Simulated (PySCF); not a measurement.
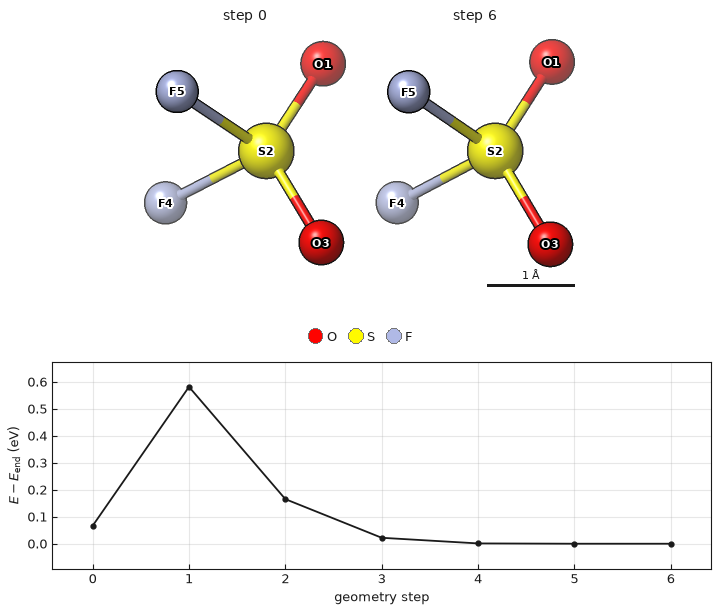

First and last geometry of a relaxation of SO2F2, with the history of the run. A ball-and-stick model, seen at a tilt.

The start comes from GFN2-xTB.

Level of theory: PySCF, PBE0-D3(BJ)/def2-SVP geometry optimisation, gas phase. 

**What do the curves and the structures tell?**

It converged. The largest moves after the best rigid fit, 0.029 Å, are those of O1 and O3. Largest moves by element: O 0.029 Å, F 0.019 Å, S 0.013 Å. Near-neighbour distances that change, for instance: O1–S2 1.400 → 1.424 Å, S2–F4 1.598 → 1.575 Å. The energy falls by 0.066 eV in 6 geometry steps. The run took 13 s on 1 thread of Intel(R) Xeon(R) 6975P-C (shared host).
